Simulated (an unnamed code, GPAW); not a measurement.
# Ballistic transport through BN in line between two Sn chains, cheap and dear

How well does BN in line between two Sn chains conduct at low bias, and how far do basis and functional move the answer?

Program: GPAW 26.7.0 and the unnamed code. Level of theory: unnamed-code plane waves; Landauer transmission by layers, zero bias, in the first sound run; inputs show where later runs differ. Results are calculated unless marked as measured.

### Step 1. Starting point

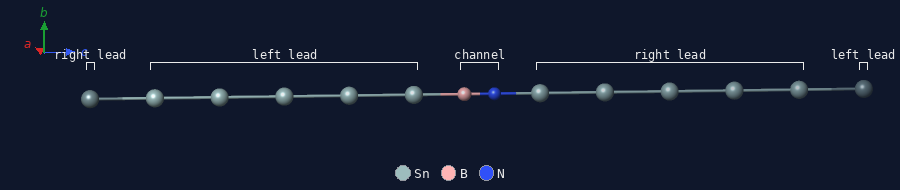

Start, viewed from the side, with the c axis across the page; tin teal, boron pink, nitrogen blue. Some periodic images of atoms are drawn too.

The cell holds 12 atoms: 10 Sn, 1 B and 1 N. Its edges and angles: a = 9.000 Å, b = 9.000 Å, c = 30.111 Å, α = 90.0°, β = 90.0°, γ = 90.0°. Regions: left lead, 5 atoms (5 Sn); channel, 2 atoms (1 B and 1 N); right lead, 5 atoms (5 Sn). Vacuum lies along a and b. The structure is stacked along c, and the current runs across the ab planes.

### Step 2. Plane-wave reference (LDA)

Plane waves give the reference curve, free of the bias of atom-centred orbitals.

input.yaml

```yaml
crystal:
  lattice:
    - [9.0, 0.0, 0.0]
    - [0.0, 9.0, 0.0]
    - [0.0, 0.0, 30.1106]
  atoms:
    - { symbol: Sn, position: [0.5, 0.5, 0.0456649818] }
    - { symbol: Sn, position: [0.5, 0.5, 0.1369949453] }
    - { symbol: Sn, position: [0.5, 0.5, 0.2283249088] }
    - { symbol: Sn, position: [0.5, 0.5, 0.3196548724] }
    - { symbol: Sn, position: [0.5, 0.5, 0.4109848359] }
    - { symbol: B, position: [0.5, 0.5, 0.4821491435] }
    - { symbol: "N", position: [0.5, 0.5, 0.5246590902] }
    - { symbol: Sn, position: [0.5, 0.5, 0.5890151641] }
    - { symbol: Sn, position: [0.5, 0.5, 0.6803451276] }
    - { symbol: Sn, position: [0.5, 0.5, 0.7716750912] }
    - { symbol: Sn, position: [0.5, 0.5, 0.8630050547] }
    - { symbol: Sn, position: [0.5, 0.5, 0.9543350182] }
kpoints:
  mp_grid: { grid: [1, 1, 3] }
hamiltonian:
  xc: lda
scf:
  occupations: { method: fermi_dirac, width: 0.1 }
output:
  transmission:
    leads: [[0, 1]]
    e_range: [-2, 2]
    de: 0.05
    kmesh: [1, 1]
    reduced_basis: true
  write_potential: true
  write_density: true
  volumetric_format: npy
```

On the command line:

```
dft run input.yaml --threads 2 --pin off --max-ram 4096MiB --backend cpu --events-out ev --progress --plain --runs-dir out
```

Numbers of over 12 decimals in the logs are rounded to 6 here.

Log:

```text
Engine: dft, x86_64-unknown-linux-gnu
Pseudopotentials: kind: paw
Pseudopotential: Sn, paw, valence charge 14, recommended cutoff 420 eV (normal), Sn.paw
Pseudopotential: B, paw, valence charge 3, recommended cutoff 420 eV (normal), B.paw
Pseudopotential: N, paw, valence charge 5, recommended cutoff 420 eV (normal), N.paw
Functional definition: SPW92
  exchange = slater_x
  correlation = pw_c
Crystal: 12 atoms, lattice volume = 2438.959 Å³
Basis set: ecut = 420 eV, 47705 PW (Γ)
Bands: 89, of which v1, the nominal top of the filled ones, is band 74 counted from 1 (73 counted from 0)
Symmetry: 8 space group operations
Space group: P4mm (ITA 99), of the structure as read, at distance tolerance 1.3e-4 Å
k-points: 2 of 3 (time reversal used)
Non-local potential: Sn, projectors of the file, l = 0: 2, l = 1: 2, l = 2: 2, l = 3: 2
Non-local potential: B, projectors of the file, l = 0: 2, l = 1: 2, l = 2: 1
Non-local potential: N, projectors of the file, l = 0: 2, l = 1: 2, l = 2: 1
PAW form: soft (Blöchl's): semilocal exchange-correlation on the pseudo side does not see the compensation charge
PAW frozen core: Sn, regenerated for the run's functional, and the local potential with it (the file was generated under x = pbe(κ = 0.804, μ = 0.219515), c = pbe(β = 0.066725))
PAW frozen core: B, regenerated for the run's functional, and the local potential with it (the file was generated under x = pbe(κ = 0.804, μ = 0.219515), c = pbe(β = 0.066725))
PAW frozen core: N, regenerated for the run's functional, and the local potential with it (the file was generated under x = pbe(κ = 0.804, μ = 0.219515), c = pbe(β = 0.066725))
PAW one-centre angular grid: Sn, 590 points (default); XC on 64 Gauss nodes
PAW one-centre angular grid: B, 110 points (default); XC on 64 Gauss nodes
PAW one-centre angular grid: N, 110 points (default); XC on 64 Gauss nodes
Initial density: superposition of atomic densities (neutral atoms: chi_scale 0, normalization atom), corrected by the library's trained network
Initial wavefunctions: pseudopotential atomic-orbital guess
Functional: x = slater, c = lda
SCF iter   1: F=—  HF=-59300.512741 eV  |F-HF|=—  |Δ(HF+E_count)|=         —  Δρ=3.75e-3  dr2=2.34e0  ethr=1.77e-3  ⟨swp⟩=8.0  Hψ=713  notcnv=0
preconditioner: auto → LDOS  [metal: Δε(μ)=0.155 eV  Ē_g=5.354 eV  σ=0.100 eV  W_gap=0.37  n_scr=220 (ndim 8)  ℏωp=5.1 eV  f_vac=0.725  D(μ)=14.55/eV (n_scr^D=48)  β→1.0]
SCF iter   2: F=—  HF=-59300.396195 eV  |F-HF|=—  |Δ(HF+E_count)|=   1.17e-1  Δρ=1.76e-3  dr2=1.30e-1  ethr=1.58e-3  ⟨swp⟩=3.0  Hψ=238  notcnv=0
SCF iter   3: F=—  HF=-59300.375084 eV  |F-HF|=—  |Δ(HF+E_count)|=   2.11e-2  Δρ=1.07e-3  dr2=7.19e-2  ethr=8.79e-5  ⟨swp⟩=3.0  Hψ=358  notcnv=0
SCF iter   4: F=—  HF=-59300.361788 eV  |F-HF|=—  |Δ(HF+E_count)|=   1.33e-2  Δρ=2.73e-4  dr2=5.09e-3  ethr=4.86e-5  ⟨swp⟩=2.0  Hψ=328  notcnv=0
SCF iter   5: F=—  HF=-59300.361012 eV  |F-HF|=—  |Δ(HF+E_count)|=   7.75e-4  Δρ=1.25e-4  dr2=1.08e-3  ethr=3.44e-6  ⟨swp⟩=2.0  Hψ=328  notcnv=0
SCF iter   6: F=—  HF=-59300.360850 eV  |F-HF|=—  |Δ(HF+E_count)|=   1.62e-4  Δρ=4.42e-5  dr2=1.16e-4  ethr=7.28e-7  ⟨swp⟩=3.0  Hψ=376  notcnv=0
SCF iter   7: F=—  HF=-59300.360835 eV  |F-HF|=—  |Δ(HF+E_count)|=   1.47e-5  Δρ=1.67e-5  dr2=1.67e-5  ethr=7.81e-8  ⟨swp⟩=2.0  Hψ=320  notcnv=0
SCF iter   8: F=—  HF=-59300.361060 eV  |F-HF|=—  |Δ(HF+E_count)|=   2.24e-4  Δρ=6.05e-6  dr2=2.02e-6  ethr=1.13e-8  ⟨swp⟩=2.0  Hψ=326  notcnv=0
SCF iter   9: F=—  HF=-59300.361060 eV  |F-HF|=—  |Δ(HF+E_count)|=   6.37e-8  Δρ=2.22e-6  dr2=2.57e-7  ethr=1.37e-9  ⟨swp⟩=2.0  Hψ=330  notcnv=0
SCF iter  10: F=-59300.361060 eV  HF=-59300.361060 eV  |F-HF|=2.16e-8  |Δ(HF+E_count)|=   3.41e-8  Δρ=8.88e-7  dr2=4.47e-8  ethr=6.76e-11  ⟨swp⟩=7.5  Hψ=492  notcnv=0
SCF 1 converged in 10 iterations: F = -59300.361060 eV  dr2 = 4.47e-8
  greatest PAW one-centre occupation: 0.993 electrons in one spin orbital (limit 2), on the Sn atom at site 7 (counted from 0), in its partial waves of l = 2
transmission: 38 of 228 steps passed
transmission: 76 of 228 steps passed
[...]
transmission: 228 of 228 steps passed
WARN: The output density's exchange-correlation potential varies sharply where the density is thin. Do not read a vacuum level from v_tot or v_xc, or from such a field of the output density. On a cell that repeats whose density bears no net charge and no dipole along the vacuum's axis use v_es (v_loc + v_h of the components); under efield.dipole_correction with no amplitude use v_es + v_field, which holds any externa [...]
SCF converged after 10 iterations
Free energy (F): -59300.361060 eV
Harris-Foulkes:  -59300.361060 eV  (|F-HF|=2.16e-8)
Internal energy: -59299.870272 eV  (E = F + TS)
E sigma→0 (E₀):  -59300.115666 eV
Entropy (-TS):   -0.490788 eV (-40.899 meV/atom)
Fermi energy:    -2.922184 eV
--- Per-component energies (eV) ---
  E_band       = -2764.672907
  E_kinetic    = 2038.070962
  E_local      = -29822.986755  (includes V_loc(G=0)·N_el)
  E_nonlocal   = -220.529502
  E_hartree    = 14932.854362
  E_xc         = -3861.629048
  E_vxc        = -1072.488177  (∫ρ·V_xc dr)
  E_paw        = -40125.481878  (= ΣΔE_a)
  E_vpaw       = -3552.447158  (= ΣTr[D̂ρ^β])
  E_aug_tail   = 0.000085  (compensation charges beyond the density's cutoff)
  E_ewald      = -2244.543360
  E_core_change = 4.374861  (= ΣΔE_core)
  E_smearing   = -0.490788  (= −TS)
  E_closure    = -0.000000  (closes the sum)
  Σ components = -59300.361060   (vs F -59300.361060, Δ=0.00e0)
--- Band table (eV) ---
  k-point 0: bands = [... 70 lower, -3.2586, -3.2586, -3.1179, -3.1179, -3.0261, -2.5102, -2.5102, -2.2907, ... 11 higher]
  k-point 1: bands = [... 70 lower, -3.3594, -3.3594, -2.9743, -2.9743, -2.8660, -2.6929, -2.6929, -2.0914, ... 11 higher]
--- Transmission ---
  basis      : 717 plane waves across, 38 finite elements along
  points     : 1, standing for a mesh of 1 x 1
  energies   : 81 from -2.000000 to 2.000000 eV about the Fermi level, 0.050000 eV apart; the leads are filled to 0.000000 eV, and channels, transmission and decay are at 0.000000 eV
  crystal 0  : Sn1, at the sites [0, 1], period 2.7500 Å, over 27.50 Å; its Hamiltonian steps by up to 21.3 meV
    offset         : up to 0.0000 Å between an atom of the period and one for which it stands
    channels       : 3.000000e0 a spin
    conductance    : none, the energies end too early or step too widely for 300 K: set another output.transmission.e_range or a lower de, or, where they end at an eighth of basis.ecutwfc, a higher one
  junction   : crystal 0 to crystal 0, 0.70 to 28.06 Å
    transmission   : 1.444573e0 a spin
    error estimate : 3.958317e-5 a spin from the reduction of the transverse basis, at the most 1.297236e-4 at -0.650000 eV
    conductance    : none, the energies end too early or step too widely for 300 K: set another output.transmission.e_range or a lower de, or, where they end at an eighth of basis.ecutwfc, a higher one
```

It took 3.3 min on 2 threads of Intel Xeon Platinum 8259CL at 2.50GHz (Skylake/Cascade Lake), shared host; peak memory 2.3 GiB; 4.8 min of CPU time.

The column dr2 measures how far the density is from self-consistency, as an energy; F and HF (Harris–Foulkes) agree once it is small.

Numbers from this step:

- free energy: -59300.3611 eV
- smearing term TS: 0.4908 eV
- symmetry operations: 8
- lead level: 0 eV from the Fermi level
- transmission at the Fermi level (one spin): 1.445
- open channels of the lead at the Fermi level (one spin): 3
- step of the potential along the lead: 21.3 meV
- offset of the lead: 0 Å

One spin. The transmission, zone mean by energy, zero at the Fermi level:

```tsv
energy (eV)	transmission, zone mean
-2.0000	0.0595
-1.7500	0.0611
-1.5000	0.0621
-1.2500	0.0628
-1.0000	0.0635
-0.7500	0.304
-0.5000	0.822
-0.2500	1.23
0.0000	1.44
0.0500	1.45
0.2500	1.37
0.5000	1.22
0.7500	1.13
1.0000	1.11
1.2500	1.11
1.5000	1.09
1.7500	1.06
2.0000	1.02
```

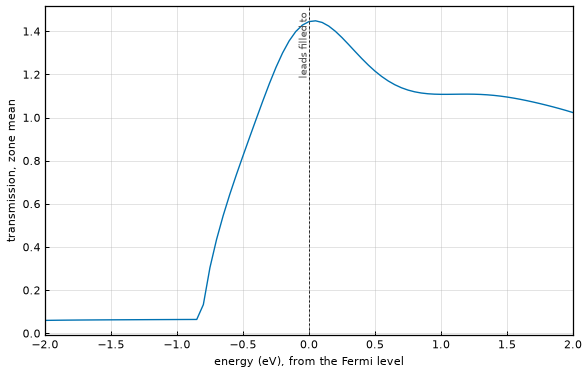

Transmission, zone mean against energy.

One spin. Open channels, zone mean against energy, zero at the Fermi level:

```tsv
energy (eV)	open channels, zone mean
-2.000	1
-1.800	1
-1.600	1
-1.400	1
-1.200	1
-1.000	1
-0.800	3
-0.600	3
-0.400	3
-0.200	3
0.000	3
0.200	3
0.400	3
0.600	3
0.800	3
1.000	3
1.200	3
1.400	3
1.600	3
1.800	3
2.000	3
```

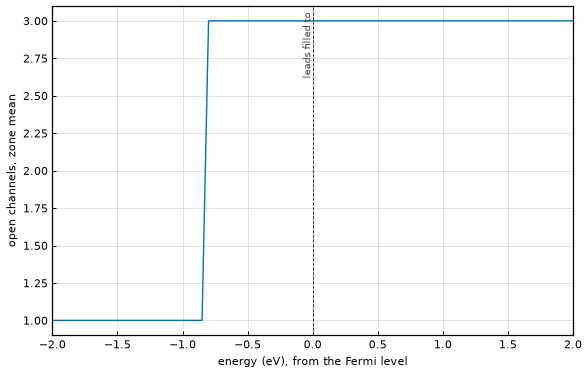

Open channels, zone mean against energy.

Crystal 0, spin -, k parallel (0, 0); distinct values, listed up to 1.5 1/Å. Im kz of the slowest decaying states against energy, zero at the Fermi level:

```tsv
energy (eV)	decay 1 (Å⁻¹)	decay 2 (Å⁻¹)	decay 3 (Å⁻¹)	decay 4 (Å⁻¹)
-2.000	0.516	1.22	1.33	1.38
-1.500	0.395	1.16	1.28	1.34
-1.000	0.207	1.10	1.22	1.30
-0.500	1.03	1.17	1.25	1.26
0.000	0.967	1.11	1.20	1.20
0.500	0.895	1.05	1.14	1.15
1.000	0.816	0.979	1.08	1.10
1.500	0.729	0.909	1.02	1.04
2.000	0.629	0.832	0.948	0.984
```

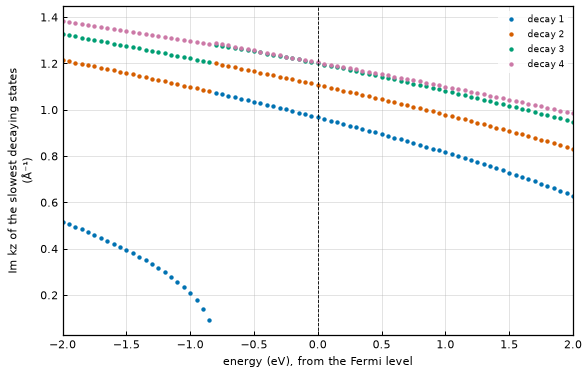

Im kz of the slowest decaying states against energy.

Crystal 0, spin -, k parallel (0, 0). The Re kz of states that move upwards by energy, zero at the Fermi level:

```tsv
energy (eV)	channel 1 (Å⁻¹)	channel 2 = channel 3 (Å⁻¹)
-2.000	-1.05	-
-1.500	-1.01	-
-1.000	-0.960	-
-0.500	-0.917	0.271
0.000	-0.875	0.440
0.500	-0.834	0.563
1.000	-0.794	0.667
1.500	-0.756	0.761
2.000	-0.718	0.850
```

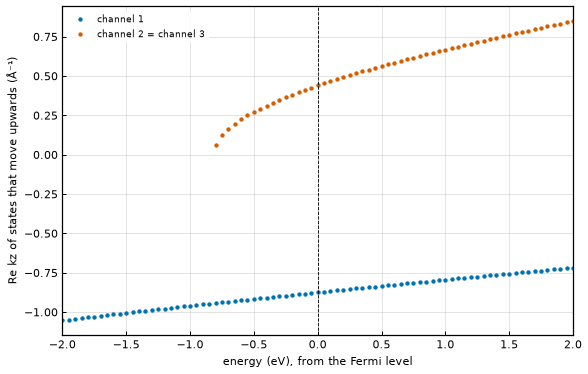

Re kz of states that move upwards, plotted against energy.

The electrostatic potential energy of an electron (with the applied field's), less the Fermi level, planar mean oscillates, so the rows of the table below give means over windows of 1.39 Å about each position, cut where the curve ends. Its first 14 maxima inside the range that stand out by 2 % of the span (Å: eV): 1.4: 3.83, 2.8: 4.36, 4.2: 3.84, 5.4: 4.35, 6.8: 3.82, 8.2: 4.34, 9.6: 3.87, 11.0: 4.40, 12.4: 3.75, 13.7: 4.22, 15.2: 4.27, 16.4: 4.18, 17.7: 3.55, 19.1: 4.24. Its first 14 minima: 0.8: 3.59, 2.0: 3.60, 3.6: 3.60, 4.6: 3.61, 6.4: 3.58, 7.4: 3.58, 9.1: 3.63, 10.2: 3.63, 11.8: 3.59, 12.8: 3.48, 14.5: 3.50, 15.9: 3.71, 17.3: 3.29, 18.3: 3.39.

Table of electrostatic potential energy of an electron (with the applied field's), less the Fermi level, planar mean by z; means over each step:

```tsv
z (Å)	electrostatic potential energy of an electron (with the applied field's), less the Fermi level, planar mean (eV)
0.69	3.89
2.08	3.91
3.48	3.90
4.87	3.93
6.26	3.86
7.65	3.92
9.04	3.89
10.43	3.98
11.82	3.85
13.21	3.83
14.60	3.85
15.99	3.95
17.38	3.50
18.77	3.88
20.16	3.76
21.55	4.05
22.94	3.74
24.33	4.02
25.72	3.74
27.11	4.07
28.50	3.74
29.89	3.92
```

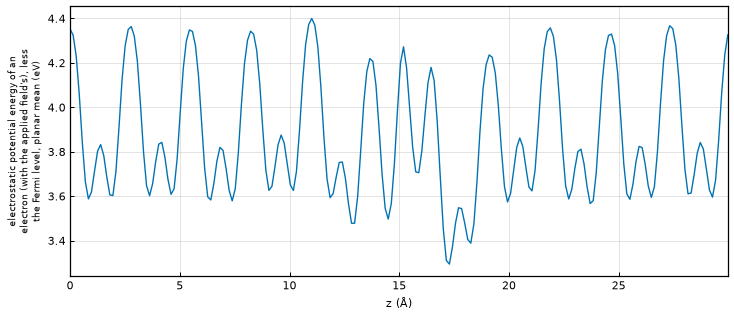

Electrostatic potential energy of an electron (with the applied field's), less the Fermi level, planar mean against z.

The valence density, planar mean oscillates, so the rows of the table below give means over windows of 2.79 Å about each position, cut where the curve ends. Its maxima inside the range that stand out by 2 % of the span (Å: e/Å³): 1.4: 0.161, 4.2: 0.159, 6.8: 0.160, 9.6: 0.161, 12.4: 0.160, 15.8: 0.0612, 17.7: 0.159, 20.5: 0.162, 23.3: 0.160, 25.9: 0.159, 28.7: 0.161. Its minima: 2.8: 0.0161, 5.6: 0.0160, 8.2: 0.0154, 11.0: 0.0164, 13.7: 0.0201, 16.7: 0.0220, 19.1: 0.0155, 21.9: 0.0157, 24.5: 0.0161, 27.3: 0.0161.

Valence density, planar mean against z; means over each step:

```tsv
z (Å)	valence density, planar mean (e/Å³)
1.40	0.0622
4.19	0.0622
6.98	0.0620
9.77	0.0622
12.56	0.0629
15.35	0.0365
18.14	0.0615
20.93	0.0625
23.72	0.0623
26.51	0.0624
29.30	0.0772
```

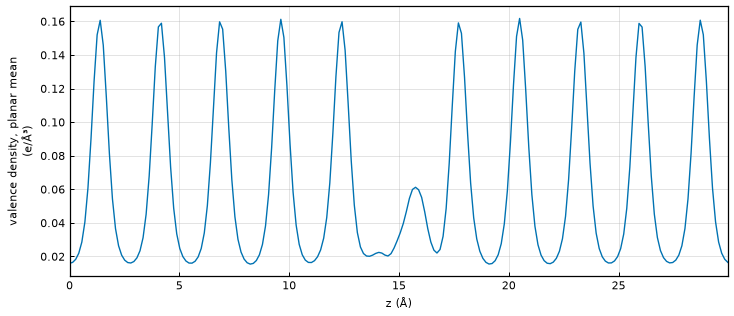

Valence density, planar mean against z.

T at the Fermi level is 1.44 of 3 open channels a spin.

[end of part 1 of 3]

[Logs are printed without paths, hosts, clocks, repeated set-up lines and the standing remarks that a program may print on its own settings, such as how far it seeks lower states.]

[Hosts, paths, dates, database ids (printed as entryN), source tags and the programs' standing remarks are cut or masked in the printed files.]
